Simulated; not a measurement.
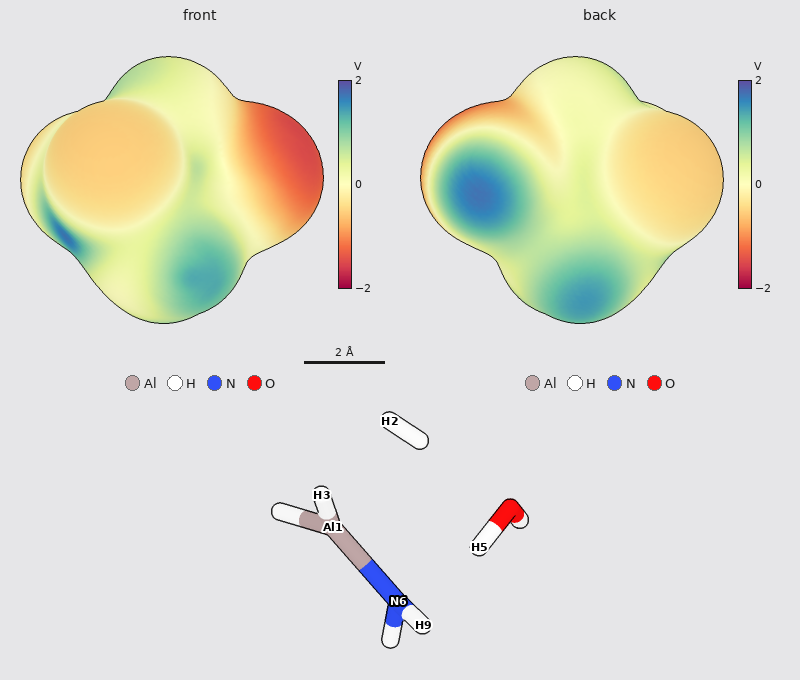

Figure 1: AlH$_{4}$N···H$_{2}$···H$_{2}$O. The electrostatic potential painted on the density surface at 0.001 e/bohr³, seen from the front and from behind; the colour scale runs from red (negative) to blue (positive). The bare structure is drawn below in the same view.

The product side of a reaction path; geometry: PBE0-D4/def2-TZVP.

All numbers below come from an electronic-structure code, RKS PBE0-D4/def2-TZVPP.

```xyz
11

Al   -0.6594   -1.2162   -0.3843
H     1.3404   -1.4280    0.5414
H     0.0070   -2.1295   -1.4913
H    -1.3562   -1.7546    0.9303
H     0.4995    1.3372    0.2301
N    -0.9554    0.5168   -0.7826
H     1.3268   -0.6865    0.7158
O     1.2977    1.4695    0.7797
H    -0.7927    0.8808   -1.7102
H    -1.7249    1.0164   -0.3609
H     1.0173    1.9941    1.5321
```

Describe the electrostatic potential map.

Answer. The most negative region (about −1.5 V, or −35 kcal/mol for a unit charge) lies over O8, the most positive (about +1.7 V, or +39 kcal/mol for a unit charge) over Al1 and H11. O8 is a likely acceptor of a hydrogen bond.

The PBE0-D4/def2-TZVPP run behind this (11 atoms in its input) needed 1.3 s (wall time) on 4 threads of Intel Xeon Platinum 8375C. The command was `dft run in.yaml --threads 4 --pin off --events-out ev --progress --plain --max-ram 9574MiB`. The host was shared, so the time is rough. The program was a development build.
